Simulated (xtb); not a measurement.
## Frequency calculation of CH8BNSn (part 1 of 2)

System: CH8BNSn, SMILES CN[BH][SnH3].
Method: GFN2-xTB (xtb 6.7.1).

The geometry was optimised with GFN2-xTB.

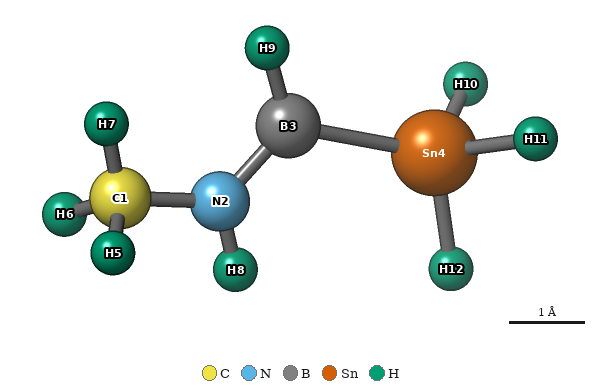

Fig. 1: The input geometry (ball-and-stick view, seen at a tilt; atoms are numbered from 1 in the order of the input). Sticks mark near contacts. Bond lengths as drawn: B–H 1.17 Å, B–N 1.37 Å, B–Sn 2.19 Å, C–H 1.09 Å, C–N 1.45 Å, H–N 1.01 Å and H–Sn 1.67 Å.

### The input (input.xyz)
```
12
CH8BNSn
C     -0.363000     2.142014     0.482987
N     -0.372581     0.710338     0.282040
B      0.599427    -0.053724    -0.300857
Sn     0.308500    -2.220000    -0.467479
H     -0.440963     2.379993     1.546400
H     -1.202763     2.607827    -0.038060
H      0.565648     2.554376     0.095726
H     -1.222765     0.293338     0.635586
H      1.566355     0.468766    -0.696836
H      0.291081    -2.886343    -1.994107
H      1.408546    -3.210153     0.296995
H     -1.137485    -2.786432     0.157606
```

### File .CHRG
```
0
```

### File .UHF
```
0
```

### File xcontrol
```
$hess
   sccacc=1
$end
```

Machine: 1 thread of Intel Xeon @ 2.50GHz (Skylake/Cascade Lake), 189 GiB of memory available, shared host.

Launched with:
```bash
xtb input.xyz --input xcontrol --gfn2 --hess > input.out 2> xtb.err
```

### Log
```
* xtb version 6.7.1
   ID    Z sym.   atoms
    1    6 C      1
    2    7 N      2
    3    5 B      3
    4   50 Sn     4
    5    1 H      5-12

           -------------------------------------------------
          |                Calculation Setup                |
           -------------------------------------------------

          program call               : xtb input.xyz --input xcontrol --gfn2 --hess
          coordinate file            : input.xyz
          omp threads                :                     1

           -------------------------------------------------
          |                 G F N 2 - x T B                 |
           -------------------------------------------------

      * Hamiltonian:
        H0-scaling (s, p, d)           1.850000    2.230000    2.230000
        zeta-weighting                 0.500000
      * Dispersion:
        s8                             2.700000
        a1                             0.520000
        a2                             5.000000
        s9                             5.000000
      * Repulsion:
        kExp                           1.500000    1.000000
        rExp                           1.000000
      * Coulomb:
        alpha                          2.000000
        third order                    shell-resolved
        anisotropic                    true
        a3                             3.000000
        a5                             4.000000
        cn-shift                       1.200000
        cn-exp                         4.000000
        max-rad                        5.000000

          ...................................................
          :                      SETUP                      :
          :.................................................:
          :  # basis functions                  30          :
          :  # atomic orbitals                  29          :
          :  # shells                           17          :
          :  # electrons                        24          :
          :  max. iterations                   250          :
          :  Hamiltonian                  GFN2-xTB          :
          :  restarted?                      false          :
          :  GBSA solvation                  false          :
          :  PC potential                    false          :
          :  electronic temp.          300.0000000     K    :
          :  accuracy                    1.0000000          :
          :  -> integral cutoff          0.2500000E+02      :
          :  -> integral neglect         0.1000000E-07      :
          :  -> SCF convergence          0.1000000E-05 Eh   :
          :  -> wf. convergence          0.1000000E-03 e    :
          :  Broyden damping             0.4000000          :
          :  net charge                          0          :
          :  unpaired electrons                  0          :
          ...................................................

 iter      E             dE          RMSdq      gap      omega  full diag
   1    -12.1390740 -0.121391E+02  0.123E+01    3.30       0.0  T
   2    -12.2906657 -0.151592E+00  0.166E+01    3.09       1.0  T
   3    -12.5996764 -0.309011E+00  0.761E+00    4.18       1.0  T
   4    -12.4589207  0.140756E+00  0.101E+01    3.78       1.0  T
   5    -12.5877554 -0.128835E+00  0.428E+00    4.18       1.0  T
   6    -12.6097321 -0.219767E-01  0.866E-01    4.44       1.0  T
   7    -12.6100105 -0.278361E-03  0.112E-01    4.46       1.0  T
   8    -12.6100084  0.206273E-05  0.461E-02    4.47       1.0  T
   9    -12.6100211 -0.126658E-04  0.640E-02    4.47       1.0  T
  10    -12.6100240 -0.290115E-05  0.122E-02    4.47       2.4  T
  11    -12.6100244 -0.421136E-06  0.164E-03    4.47      17.6  T
  12    -12.6100244 -0.167162E-07  0.710E-04    4.47      40.6  T
  13    -12.6100244 -0.540727E-08  0.208E-04    4.47     138.7  T

   *** convergence criteria satisfied after 13 iterations ***

         #    Occupation            Energy/Eh            Energy/eV
      -------------------------------------------------------------
         1        2.0000           -0.7198284             -19.5875
       ...           ...                  ...                  ...
         6        2.0000           -0.5293881             -14.4054
         7        2.0000           -0.4864567             -13.2372
         8        2.0000           -0.4610174             -12.5449
         9        2.0000           -0.4294025             -11.6846
        10        2.0000           -0.4178812             -11.3711
        11        2.0000           -0.4158241             -11.3151
        12        2.0000           -0.3896505             -10.6029 (HOMO)
        13                         -0.2253356              -6.1317 (LUMO)
        14                         -0.1195357              -3.2527
        15                         -0.0972938              -2.6475
        16                         -0.0920971              -2.5061
        17                         -0.0551759              -1.5014
       ...                                ...                  ...
        29                          0.7700170              20.9532
      -------------------------------------------------------------
                  HL-Gap            0.1643149 Eh            4.4712 eV
             Fermi-level           -0.3074930 Eh           -8.3673 eV

 SCC (total)                   0 d,  0 h,  0 min,  0.015 sec
 SCC setup                      ...        0 min,  0.000 sec (  0.627%)
 Dispersion                     ...        0 min,  0.000 sec (  0.426%)
 classical contributions        ...        0 min,  0.000 sec (  0.168%)
 integral evaluation            ...        0 min,  0.002 sec ( 13.686%)
 iterations                     ...        0 min,  0.008 sec ( 57.086%)
 molecular gradient             ...        0 min,  0.004 sec ( 26.879%)
 printout                       ...        0 min,  0.000 sec (  1.000%)

         :::::::::::::::::::::::::::::::::::::::::::::::::::::
         ::                     SUMMARY                     ::
         :::::::::::::::::::::::::::::::::::::::::::::::::::::
         :: total energy             -12.475771159795 Eh    ::
         :: gradient norm              0.000071399517 Eh/a0 ::
         :: HOMO-LUMO gap              4.471235375436 eV    ::
         ::.................................................::
         :: SCC energy               -12.610023767943 Eh    ::
         :: -> isotropic ES            0.025386643368 Eh    ::
         :: -> anisotropic ES          0.003055413883 Eh    ::
         :: -> anisotropic XC          0.006946152317 Eh    ::
         :: -> dispersion             -0.005974185333 Eh    ::
         :: repulsion energy           0.134252608149 Eh    ::
         :: add. restraining           0.000000000000 Eh    ::
         :: total charge              -0.000000000000 e     ::
         :::::::::::::::::::::::::::::::::::::::::::::::::::::

           -------------------------------------------------
          |                Numerical Hessian                |
           -------------------------------------------------
step length          :   0.00500
SCC accuracy         :   1.00000
Hessian scale factor :   1.00000
frozen atoms in %    :   0.00000    0
RMS gradient         :   0.00007
estimated CPU  time      0.01 min

writing file <hessian>.

 projected vibrational frequencies (cm⁻¹)
eigval :       -0.00    -0.00    -0.00    -0.00     0.00     0.00
eigval :       55.36   144.52   152.89   170.46   278.14   338.68
eigval :      354.24   602.66   637.83   750.44   777.29   782.51
eigval :      817.50   989.83  1045.91  1106.39  1119.29  1317.27
eigval :     1411.42  1471.16  1476.52  1513.54  1617.96  1782.02
eigval :     1800.19  2656.78  2962.13  2979.55  3044.42  3417.54
           -------------------------------------------------
          |                Property Printout                |
           -------------------------------------------------

    * Orbital Energies and Occupations

         #    Occupation            Energy/Eh            Energy/eV
      -------------------------------------------------------------
         1        2.0000           -0.7198274             -19.5875
         2        2.0000           -0.6558872             -17.8476
         3        2.0000           -0.6072466             -16.5240
         4        2.0000           -0.5622390             -15.2993
         5        2.0000           -0.5338698             -14.5273
         6        2.0000           -0.5293882             -14.4054
         7        2.0000           -0.4864574             -13.2372
         8        2.0000           -0.4610185             -12.5450
         9        2.0000           -0.4294029             -11.6846
        10        2.0000           -0.4178813             -11.3711
        11        2.0000           -0.4158240             -11.3151
        12        2.0000           -0.3896515             -10.6030 (HOMO)
        13                         -0.2253373              -6.1317 (LUMO)
        14                         -0.1195356              -3.2527
        15                         -0.0972939              -2.6475
        16                         -0.0920983              -2.5061
        17                         -0.0551757              -1.5014
        18                         -0.0256496              -0.6980
        19                          0.0051271               0.1395
        20                          0.0787196               2.1421
        21                          0.1337690               3.6400
        22                          0.1617663               4.4019
        23                          0.1860013               5.0614
       ...                                ...                  ...
        29                          0.7700162              20.9532
      -------------------------------------------------------------
                  HL-Gap            0.1643143 Eh            4.4712 eV
             Fermi-level           -0.3074944 Eh           -8.3673 eV

     #   Z          covCN         q      C6AA      α(0)
     1   6 C        3.685    -0.039    21.477     6.635
     2   7 N        2.631    -0.217    25.748     7.536
     3   5 B        2.732     0.248    17.692     7.045
     4  50 Sn       3.770    -0.063   339.412    33.596
     5   1 H        0.924     0.047     2.356     2.400
     6   1 H        0.924     0.047     2.356     2.400
     7   1 H        0.925     0.056     2.247     2.344
     8   1 H        0.860     0.160     1.338     1.812
     9   1 H        0.940    -0.113     6.050     3.846
    10   1 H        0.933    -0.035     3.748     3.027
    11   1 H        0.933    -0.035     3.750     3.028
    12   1 H        0.932    -0.055     4.204     3.206

 Mol. C6AA /au·bohr⁶  :       2140.466030
 Mol. C8AA /au·bohr⁸  :     108632.388173
 Mol. α(0) /au        :         76.875799
```
